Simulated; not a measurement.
# linear Cu chain: one bond drawn out, part 2 of 4

Wanted: the passage from contact to tunnelling in a linear Cu chain.

DFT PBEsol, plane waves, PAW; relaxation of a chain's period (the session's first sound run).

So far. Step 2 (Relaxation of atoms and period): The cell's length comes to 2.255 Å with no moment.

### Step 3. Bands of the perfect wire

This step: DFT PBEsol, plane waves, PAW; channels and complex bands of a perfect chain.

At the relaxed period the Bloch states of the perfect chain are found at each energy: those that move forward count the open channels, and those that decay describe how a disturbance dies away inside the wire itself. An energy step of 0.035 eV is under the 0.039 eV that the program asks for its thermal average at 300 K.

Input file input.yaml:

```yaml
crystal:
  lattice:
    - [7.5, 0.0, 0.0]
    - [0.0, 7.5, 0.0]
    - [0.0, 0.0, 2.2552922329]
  atoms:
    - { symbol: Cu, position: [0.5, 0.5, 0.0] }
kpoints:
  mp_grid: { grid: [1, 1, 36] }
scf:
  occupations: { method: fermi_dirac, width: 0.05 }
hamiltonian:
  xc: pbesol
output:
  transmission:
    e_range: [-2, 2]
    de: 0.035
    kmesh: [1, 1]
    reduced_basis: true
    leads: [[0, 0]]
```

Started as:

```bash
> dft run input.yaml --threads 4 --pin off --max-ram 8192MiB --backend cpu --events-out ev --progress --plain --runs-dir out
```

Numbers of over 12 decimals in the logs are rounded to 6 here.

The log of the run:

```text
[...]
Crystal: 1 atoms, lattice volume = 126.860 Å³
Basis set: ecut = 420 eV, 2479 PW (Γ)
Bands: 14, of which v1, the nominal top of the filled ones, is band 10 counted from 1 (9 counted from 0)
Symmetry: 16 space group operations
[...]
k-points: 19 of 36
[...]
SCF iter   1: F=—  HF=-6586.388956 eV  |F-HF|=—  |Δ(HF+E_count)|=         —  Δρ=3.75e-3  dr2=8.49e-3  ethr=1.77e-3  ⟨swp⟩=5.2  Hψ=1497  notcnv=0
[...]
SCF iter   7: F=-6586.390820 eV  HF=-6586.390820 eV  |F-HF|=2.93e-9  |Δ(HF+E_count)|=   2.99e-8  Δρ=1.40e-6  dr2=1.34e-9  ethr=5.26e-10  ⟨swp⟩=4.6  Hψ=800  notcnv=0
SCF 1 converged in 7 iterations: F = -6586.390820 eV  dr2 = 1.34e-9
[...]
transmission: 3 of 18 steps passed
transmission: 6 of 18 steps passed
[...]
transmission: 18 of 18 steps passed
SCF converged after 7 iterations
Free energy (F): -6586.390820 eV
[...]
Internal energy: -6586.376601 eV  (E = F + TS)
E sigma→0 (E₀):  -6586.383711 eV
Entropy (-TS):   -0.014220 eV (-14.220 meV/atom)
Fermi energy:    -3.290405 eV
[...]
--- Band table (eV; the first three rows and the last of 19) ---
  k-point 0: bands = [... 6 lower, -4.2230, -4.2205, -3.3652, -3.3652, -0.2037, -0.2037, 1.5849, 2.9176]
  k-point 1: bands = [... 6 lower, -4.2198, -4.2173, -3.3875, -3.3875, -0.1681, -0.1681, 1.6067, 2.9397]
  k-point 2: bands = [... 6 lower, -4.2104, -4.2080, -3.4518, -3.4518, -0.0637, -0.0637, 1.6722, 3.0061]
  k-point 18: bands = [... 6 lower, -3.8088, -3.8083, -3.4271, 0.8687, 3.9496, 6.9543, 6.9543, 8.6377]
--- Transmission ---
  basis      : 497 plane waves across, 3 finite elements along
  points     : 1, standing for a mesh of 1 x 1
  filling    : by the input's occupations and mesh, since the crystals that have channels conduct as metals do. If one of these is a semiconductor, that mesh has misplaced its level
  energies   : 115 from -2.000000 to 1.990000 eV about the Fermi level, 0.035000 eV apart; the leads are filled to 0.000000 eV, and channels, transmission and decay are at -0.005000 eV
  crystal 0  : Cu1, at the sites [0, 0], period 2.2553 Å: whole cells are its period
    offset         : up to 0.0000 Å between an atom of the period and one for which it stands
    filled         : 47.9 meV over the level at which it is neutral
    channels       : 1.000000e0 a spin
    conductance    : 1.5287e14 S/m² at 300 K; may be off by some 0.0 % by where its bands' edges are placed, 39.9 % from the distance to neutral
```

It took 7.7 s on 4 threads of Arm Neoverse V1, shared host; peak memory 0.46 GiB; 26 s of CPU time.

Reading the cycles: dr2 is the Hartree energy of the density residual (eV), the measure of convergence; HF is the Harris–Foulkes estimate of the energy, which meets the free energy F at convergence.

This step gave:

```
energy at zero smearing                                  : -6586.3837 eV
channels at the energy nearest the Fermi level, one spin : 1
conductance of the lead as this run defines it           : 1.110 G₀
band gap                                                 : 0 eV
```

Table of open channels of the lead, one spin by energy, zero at the Fermi level:

```
energy (eV)  open channels of the lead, one spin
    -2.0000                                    1
    -1.7550                                    3
    -1.5100                                    3
    -1.2650                                    3
    -0.9850                                    4
    -0.7400                                    6
    -0.4950                                    4
    -0.2500                                    4
    -0.0050                                    1
     0.2400                                    1
     0.4850                                    1
     0.7650                                    1
     1.0100                                    1
     1.2550                                    1
     1.5000                                    1
     1.7450                                    1
```

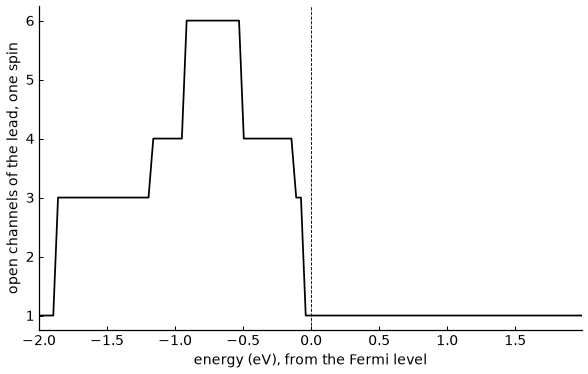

Open channels of the lead, one spin, plotted against energy.

The slowest values at each energy, most degenerate partners merged, listed up to 1.5 1/Å. Table of Im kz of the slowest decaying states by energy, zero at the Fermi level:

```
energy (eV)  decay 1 (Å⁻¹)  decay 2 (Å⁻¹)  decay 3 (Å⁻¹)  decay 4 (Å⁻¹)
    -2.0000          0.270          0.649           1.10           1.11
    -1.7550          0.552           1.00           1.01           1.35
    -1.5100          0.427          0.883          0.889           1.33
    -1.2650          0.232          0.710          0.716           1.31
    -0.9850          0.308          0.316           1.28           1.28
    -0.7400           1.25           1.26           1.41              -
    -0.4950          0.208          0.210           1.22           1.24
    -0.2500          0.657          0.657           1.20           1.22
    -0.0050          0.134          0.237          0.856          0.856
     0.2400          0.267          0.398          0.992          0.992
     0.4850          0.335          0.506           1.10           1.10
     0.7650          0.380          0.600           1.07           1.15
     1.0100          0.401          0.667           1.04           1.14
     1.2550          0.410          0.724           1.00           1.12
     1.5000          0.408          0.773          0.968           1.11
     1.7450          0.397          0.817          0.932           1.09
```

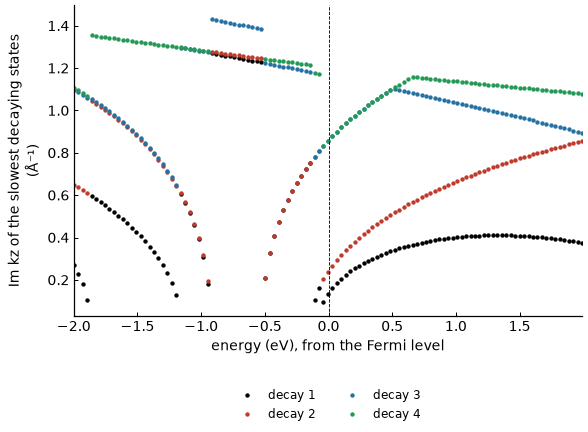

Im kz of the slowest decaying states, plotted against energy.

By hand: the program gives 1.5287 × 10^14 S/m² over the cell's cross-section of 56.25 Å² = 5.625 × 10^-19 m², so one cell conducts 8.599 × 10^-5 S. Divided by G0 = 2e²/h = 7.748 × 10^-5 S this is 1.11 G0, a resistance of 11.6 kΩ.

At the computed energy nearest the Fermi level there are 1 channel a spin, and the thermal average gives 1.11 G₀.

### Step 4. Transmission, stretch of the bond -0.2 Å, k-mesh 1×1×5

This step: DFT PBEsol, plane waves, PAW; transmission of a junction in a chain.

System of this step: linear Cu chain. The cell holds 12 atoms: 12 Cu. Cell: a = 7.500 Å, b = 7.500 Å, c = 26.864 Å, α = 90.0°, β = 90.0°, γ = 90.0°. Vacuum lies along a and b. The structure's axis is c.

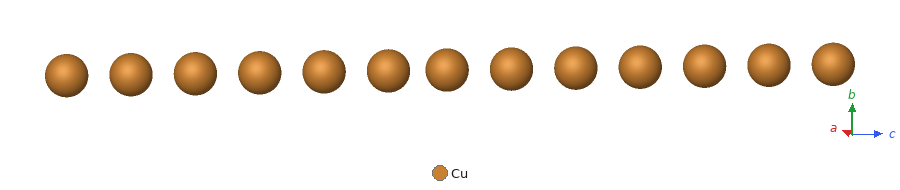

The cell of this step (copper orange). Some periodic images of atoms are drawn too.

The cell is now read as a scatterer between two semi-infinite leads, named by two sites one period apart. The scattering states in its self-consistent potential are matched to the leads' states at each energy. One point across is taken, as for a wire in vacuum.

Input file input.yaml:

```yaml
crystal:
  lattice:
    - [7.5, 0.0, 0.0]
    - [0.0, 7.5, 0.0]
    - [0.0, 0.0, 26.8635067948]
  atoms:
    - { symbol: Cu, position: [0.5, 0.5, 0.0] }
    - { symbol: Cu, position: [0.5, 0.5, 0.083953754] }
    - { symbol: Cu, position: [0.5, 0.5, 0.167907507] }
    - { symbol: Cu, position: [0.5, 0.5, 0.251861261] }
    - { symbol: Cu, position: [0.5, 0.5, 0.335815015] }
    - { symbol: Cu, position: [0.5, 0.5, 0.419768768] }
    - { symbol: Cu, position: [0.5, 0.5, 0.496277478] }
    - { symbol: Cu, position: [0.5, 0.5, 0.580231232] }
    - { symbol: Cu, position: [0.5, 0.5, 0.664184985] }
    - { symbol: Cu, position: [0.5, 0.5, 0.748138739] }
    - { symbol: Cu, position: [0.5, 0.5, 0.832092493] }
    - { symbol: Cu, position: [0.5, 0.5, 0.916046246] }
kpoints:
  mp_grid: { grid: [1, 1, 5] }
scf:
  occupations: { method: fermi_dirac, width: 0.05 }
hamiltonian:
  xc: pbesol
output:
  transmission:
    e_range: [-2, 2]
    de: 0.035
    kmesh: [1, 1]
    reduced_basis: true
    leads: [[11, 0]]
  dos: { projected: true, e_range: [-4, 3] }
  write_potential: true
  write_density: true
  volumetric_format: npy
```

The log of the run:

```text
[...]
Crystal: 12 atoms, lattice volume = 1511.072 Å³
Basis set: ecut = 420 eV, 29577 PW (Γ)
Bands: 137, of which v1, the nominal top of the filled ones, is band 114 counted from 1 (113 counted from 0)
Symmetry: 16 space group operations
[...]
k-points: 3 of 5
[...]
SCF iter   1: F=—  HF=-79036.490132 eV  |F-HF|=—  |Δ(HF+E_count)|=         —  Δρ=4.36e-3  dr2=1.98e-1  ethr=1.77e-3  ⟨swp⟩=6.7  Hψ=1519  notcnv=0  defer=15
[...]
SCF iter  14: F=-79036.514128 eV  HF=-79036.514128 eV  |F-HF|=5.08e-9  |Δ(HF+E_count)|=   2.60e-8  Δρ=2.25e-6  dr2=7.49e-8  ethr=4.39e-11  ⟨swp⟩=16.7  Hψ=1442  notcnv=0
the search or the solves at the SCF's close seem to have found levels that the self-consistency loop had missed (the run counts 1). By its estimate they hold under 1e-12 electrons; where the run keeps them, the occupations were computed again with them
SCF 1 converged in 14 iterations: F = -79036.514128 eV  dr2 = 7.49e-8
[...]
transmission: 34 of 204 steps passed
transmission: 68 of 204 steps passed
[...]
transmission: 204 of 204 steps passed
WARN: The output density's exchange-correlation potential varies sharply where the density is thin. Do not read a vacuum level from v_tot or v_xc, or from such a field of the output density. On a cell that repeats whose density bears no net charge and no dipole along the vacuum's axis use v_es (v_loc + v_h of the components); under efield.dipole_correction with no amplitude use v_es + v_field, which holds any externa [...]
SCF converged after 14 iterations
Free energy (F): -79036.514128 eV
[...]
Internal energy: -79036.331778 eV  (E = F + TS)
E sigma→0 (E₀):  -79036.422953 eV
Entropy (-TS):   -0.182350 eV (-15.196 meV/atom)
Fermi energy:    -3.294714 eV
[...]
--- Band table (eV) ---
  k-point 0: bands = [... 110 lower, -3.5087, -3.4850, -3.4232, -3.3637, -3.3637, -2.2990, -2.2817, -0.4499, ... 19 higher]
  k-point 1: bands = [... 110 lower, -3.4902, -3.4285, -3.3721, -3.3721, -3.3225, -2.5989, -1.9542, -0.8327, ... 19 higher]
  k-point 2: bands = [... 110 lower, -3.4371, -3.4371, -3.3966, -3.3966, -3.1169, -2.8748, -1.5956, -1.2198, ... 19 higher]
--- Transmission ---
  basis      : 497 plane waves across, 34 finite elements along
  points     : 1, standing for a mesh of 1 x 1
[...]
crystal 0  : Cu1, at the sites [11, 0], period 2.2553 Å, over 27.06 Å; its Hamiltonian steps by up to 0.2 meV
[...]
filled         : 40.2 meV over the level at which it is neutral
    channels       : 1.000000e0 a spin
[...]
junction   : crystal 0 to crystal 0, -0.43 to 24.18 Å
    transmission   : 9.941868e-1 a spin
    error estimate : 3.633680e-5 a spin from the reduction of the transverse basis, at the most 5.947166e-3 at -0.075000 eV
    conductance    : 1.5495e14 S/m² at 300 K (1.5866e14 on every other energy)
    error estimate : 2.4 % from the energy spacing and 0.0 % from band edges of the leads and from resonances (wavevectors taken as independent; lower de), 0.1 % from the reduction of the transverse basis, 0.2 % from the steps of its leads' Hamiltonians or their offsets (lay more layers), 33.2 % from the distance to neutral
    resistance     : 4.3152e-5 Ω µm² beyond half of each lead's own
```

Run time: 46 s. Hardware: 4 threads; peak memory 2.9 GiB; 2.8 min of CPU time.

Numbers from this step:

```yaml
energy_at_zero_smearing: -79036.4230 eV
transmission_at_the_energy_nearest_the_fermi_level_one_spin: 0.9942
step_of_the_lead_s_hamiltonian: 0.2 meV
conductance_of_the_lead_as_this_run_defines_it: 1.133 G₀
conductance_of_the_junction: 1.125 G₀
```

Table of transmission, one spin by energy, zero at the Fermi level:

| energy (eV) | transmission, one spin |
| --- | --- |
| -2.000 | 0.929 |
| -1.790 | 1.67 |
| -1.615 | 2.27 |
| -1.405 | 2.52 |
| -1.370 | 2.52 |
| -1.195 | 2.73 |
| -0.985 | 3.45 |
| -0.810 | 5.49 |
| -0.670 | 5.70 |
| -0.600 | 5.07 |
| -0.390 | 3.83 |
| -0.215 | 3.89 |
| -0.005 | 0.994 |
| 0.205 | 0.996 |
| 0.415 | 0.997 |
| 0.590 | 0.998 |
| 0.800 | 0.998 |
| 1.010 | 0.999 |
| 1.185 | 0.999 |
| 1.395 | 0.999 |
| 1.605 | 1.000 |
| 1.815 | 1.000 |

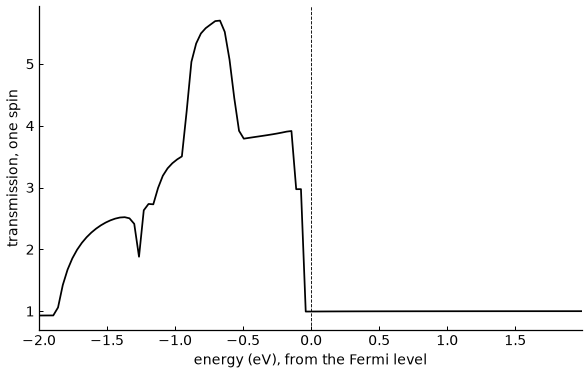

Transmission, one spin, plotted against energy.

The open channels of the lead, one spin by energy, zero at the Fermi level:

```csv
energy (eV),"open channels of the lead, one spin"
-2.0000,1
-1.7550,3
-1.5100,3
-1.2650,3
-0.9850,4
-0.7400,6
-0.4950,4
-0.2500,4
-0.0050,1
0.2400,1
0.4850,1
0.7650,1
1.0100,1
1.2550,1
1.5000,1
1.7450,1
```

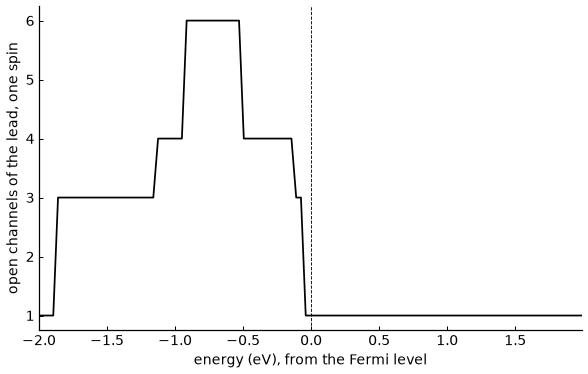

Open channels of the lead, one spin, plotted against energy.

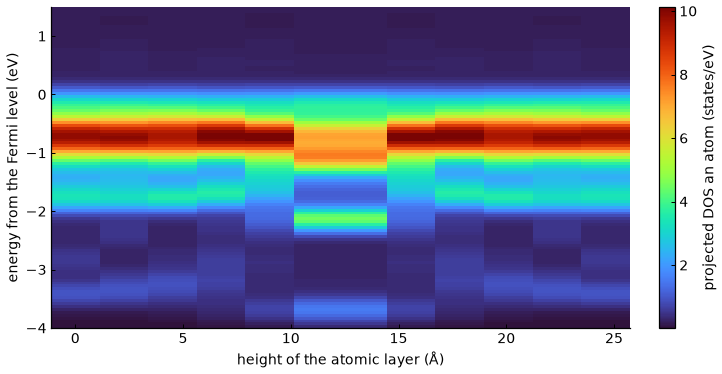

Projected DOS an atom over height of the atomic layer and energy from the Fermi level. Layers: Cu Cu Cu Cu Cu Cu Cu Cu Cu Cu Cu Cu (hydrogen named only where alone); broadened by a Gaussian of 0.15 eV, since few k-points sample the long cell.

By hand: the program gives 1.5495 × 10^14 S/m² over the cell's cross-section of 56.25 Å² = 5.625 × 10^-19 m², so one cell conducts 8.716 × 10^-5 S. Divided by G0 = 2e²/h = 7.748 × 10^-5 S this is 1.12 G0, a resistance of 11.5 kΩ.

The conductance is 1.12 G₀, with 1 channel a spin open in the lead. The lead alone conducts 1.13 G₀, not 1, since a band edge lies within the thermal window. The lead's Hamiltonian steps by 0.2 meV, which the program lets pass, though it counts in the error estimate. The largest term of the program's error estimate is 33 %.

### Step 5. The open system, stretch of the bond 0.3 Å, k-mesh 1×1×5

The bond is now opened by 0.3 Å, the other bonds kept.

The cell differs from the one that the last finished run ended in (c 26.864 → 27.364 Å).

input.yaml, the sections that differ from step 4:

```yaml
crystal:
  lattice:
    - [7.5, 0.0, 0.0]
    - [0.0, 7.5, 0.0]
    - [0.0, 0.0, 27.3635067948]
  atoms:
    - { symbol: Cu, position: [0.5, 0.5, 0.0] }
    - { symbol: Cu, position: [0.5, 0.5, 0.082419708] }
    - { symbol: Cu, position: [0.5, 0.5, 0.164839415] }
    - { symbol: Cu, position: [0.5, 0.5, 0.247259123] }
    - { symbol: Cu, position: [0.5, 0.5, 0.329678831] }
    - { symbol: Cu, position: [0.5, 0.5, 0.412098539] }
    - { symbol: Cu, position: [0.5, 0.5, 0.505481754] }
    - { symbol: Cu, position: [0.5, 0.5, 0.587901461] }
    - { symbol: Cu, position: [0.5, 0.5, 0.670321169] }
    - { symbol: Cu, position: [0.5, 0.5, 0.752740877] }
    - { symbol: Cu, position: [0.5, 0.5, 0.835160585] }
    - { symbol: Cu, position: [0.5, 0.5, 0.917580292] }
# kpoints, scf, hamiltonian, output: as in step 4
```

The log of the run:

```text
[...]
Crystal: 12 atoms, lattice volume = 1539.197 Å³
Basis set: ecut = 420 eV, 30099 PW (Γ)
Bands: 137, of which v1, the nominal top of the filled ones, is band 114 counted from 1 (113 counted from 0)
Symmetry: 16 space group operations
[...]
k-points: 3 of 5
[...]
SCF iter   1: F=—  HF=-79036.509104 eV  |F-HF|=—  |Δ(HF+E_count)|=         —  Δρ=4.80e-3  dr2=3.00e-1  ethr=1.77e-3  ⟨swp⟩=6.7  Hψ=1647  notcnv=0  defer=5
[...]
SCF iter  14: F=-79036.519902 eV  HF=-79036.519902 eV  |F-HF|=1.34e-7  |Δ(HF+E_count)|=   6.70e-7  Δρ=2.56e-6  dr2=9.74e-8  ethr=4.39e-11  ⟨swp⟩=11.7  Hψ=1679  notcnv=0
SCF 1 converged in 14 iterations: F = -79036.519902 eV  dr2 = 9.74e-8
[...]
transmission: 34 of 204 steps passed
transmission: 68 of 204 steps passed
[...]
transmission: 204 of 204 steps passed
[...]
SCF converged after 14 iterations
Free energy (F): -79036.519902 eV
[...]
Internal energy: -79036.336875 eV  (E = F + TS)
E sigma→0 (E₀):  -79036.428389 eV
Entropy (-TS):   -0.183027 eV (-15.252 meV/atom)
Fermi energy:    -3.330377 eV
[...]
--- Band table (eV) ---
  k-point 0: bands = [... 110 lower, -3.5371, -3.4930, -3.4640, -3.4054, -3.4054, -2.3824, -2.3336, -0.5710, ... 19 higher]
  k-point 1: bands = [... 110 lower, -3.5182, -3.4688, -3.4128, -3.4128, -3.3494, -2.6560, -2.0329, -0.9474, ... 19 higher]
  k-point 2: bands = [... 110 lower, -3.4719, -3.4719, -3.4341, -3.4341, -3.1550, -2.9197, -1.6875, -1.3221, ... 19 higher]
--- Transmission ---
  basis      : 497 plane waves across, 34 finite elements along
  points     : 1, standing for a mesh of 1 x 1
[...]
filled         : 42.8 meV over the level at which it is neutral
    channels       : 1.000000e0 a spin
[...]
junction   : crystal 0 to crystal 0, -0.43 to 24.68 Å
    transmission   : 9.793437e-1 a spin
[...]
conductance    : 1.5020e14 S/m² at 300 K (1.5342e14 on every other energy)
[...]
resistance     : 1.7796e-4 Ω µm² beyond half of each lead's own
```

It took 51 s on 4 threads; peak memory 2.9 GiB; 3.1 min of CPU time.

This step gave:

- energy at zero smearing: -79036.4284 eV
- transmission at the energy nearest the Fermi level, one spin: 0.9793
- conductance of the lead as this run defines it: 1.120 G₀
- conductance of the junction: 1.090 G₀

Table of transmission, one spin by energy, zero at the Fermi level:

| energy (eV) | transmission, one spin |
| --- | --- |
| -2.0000 | 0.844 |
| -1.7550 | 0.994 |
| -1.5100 | 1.46 |
| -1.2650 | 1.93 |
| -0.9850 | 2.56 |
| -0.7400 | 3.62 |
| -0.5300 | 4.90 |
| -0.4950 | 3.31 |
| -0.2500 | 3.61 |
| -0.1450 | 3.79 |
| -0.0050 | 0.979 |
| 0.2400 | 0.985 |
| 0.4850 | 0.987 |
| 0.7650 | 0.989 |
| 1.0100 | 0.991 |
| 1.2550 | 0.992 |
| 1.5000 | 0.994 |
| 1.7450 | 0.995 |

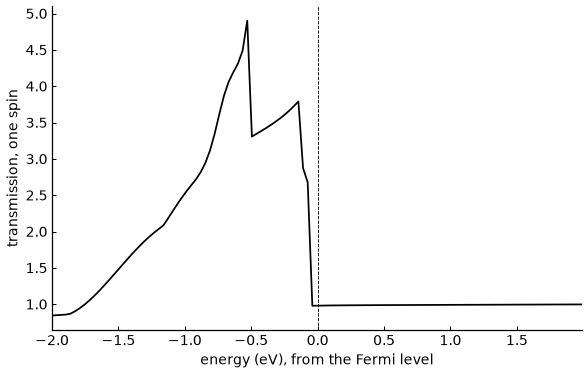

Transmission, one spin, plotted against energy.

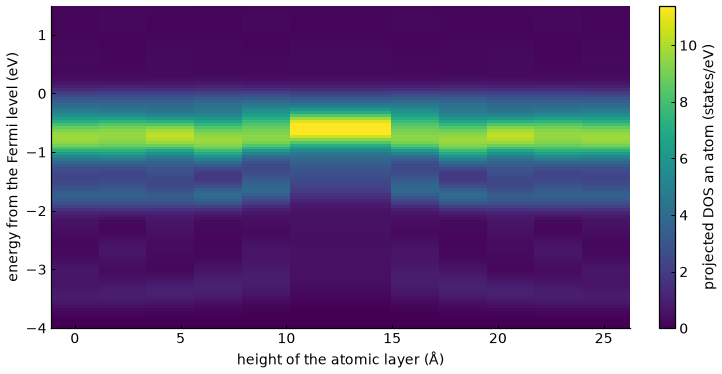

Projected DOS an atom over height of the atomic layer and energy from the Fermi level. Layers: Cu Cu Cu Cu Cu Cu Cu Cu Cu Cu Cu Cu (hydrogen named only where alone); broadened by a Gaussian of 0.15 eV, since few k-points sample the long cell.

The conductance is 1.09 G₀, with 1 channel a spin open in the lead. The conductance is 0.97 times that of the last run that gave one. The lead's Hamiltonian steps by 0.2 meV, which the program lets pass, though it counts in the error estimate. The largest term of the program's error estimate is 33 %.

### Step 6. Transmission, stretch of the bond 0.7 Å, k-mesh 1×1×5

The bond is now opened by 0.7 Å, the other bonds kept.

The cell differs from the one that the last finished run ended in (c 27.364 → 27.764 Å).

input.yaml, the sections that differ from step 5:

```yaml
crystal:
  lattice:
    - [7.5, 0.0, 0.0]
    - [0.0, 7.5, 0.0]
    - [0.0, 0.0, 27.7635067948]
  atoms:
    - { symbol: Cu, position: [0.5, 0.5, 0.0] }
    - { symbol: Cu, position: [0.5, 0.5, 0.081232254] }
    - { symbol: Cu, position: [0.5, 0.5, 0.162464508] }
    - { symbol: Cu, position: [0.5, 0.5, 0.243696762] }
    - { symbol: Cu, position: [0.5, 0.5, 0.324929016] }
    - { symbol: Cu, position: [0.5, 0.5, 0.406161269] }
    - { symbol: Cu, position: [0.5, 0.5, 0.512606477] }
    - { symbol: Cu, position: [0.5, 0.5, 0.593838731] }
    - { symbol: Cu, position: [0.5, 0.5, 0.675070984] }
    - { symbol: Cu, position: [0.5, 0.5, 0.756303238] }
    - { symbol: Cu, position: [0.5, 0.5, 0.837535492] }
    - { symbol: Cu, position: [0.5, 0.5, 0.918767746] }
# kpoints, scf, hamiltonian, output: as in step 5
```

The log of the run:

```text
[...]
Crystal: 12 atoms, lattice volume = 1561.697 Å³
Basis set: ecut = 420 eV, 30477 PW (Γ)
Bands: 137, of which v1, the nominal top of the filled ones, is band 114 counted from 1 (113 counted from 0)
Symmetry: 16 space group operations
[...]
k-points: 3 of 5
[...]
basis      : 497 plane waves across, 35 finite elements along
  points     : 1, standing for a mesh of 1 x 1
[...]
filled         : 44.3 meV over the level at which it is neutral
    channels       : 1.000000e0 a spin
[...]
junction   : crystal 0 to crystal 0, -0.43 to 25.08 Å
    transmission   : 8.701749e-1 a spin
[...]
conductance    : 1.2844e14 S/m² at 300 K (1.2925e14 on every other energy)
[...]
resistance     : 1.2729e-3 Ω µm² beyond half of each lead's own
[key lines of the parts left out:]
SCF converged after 17 iterations
Free energy (F): -79036.154573 eV
Fermi energy:    -3.342548 eV
```

The job ended after 53 s (4 threads; peak memory 3 GiB; 3.2 min of CPU time).

The conductance is 0.932 G₀, with 1 channel a spin open in the lead. The conductance is 0.86 times that of the last run that gave one. The lead's Hamiltonian steps by 0.4 meV, which the program lets pass, though it counts in the error estimate. The largest term of the program's error estimate is 23 %.

[end of part 2 of 4]

[Logs are printed without paths, hosts, clocks, repeated set-up lines and the standing remarks that a program may print on its own settings, such as how far it seeks lower states.]

[Hosts, paths, dates, database ids (printed as entryN), source tags and the programs' standing remarks are cut or masked in the printed files.]
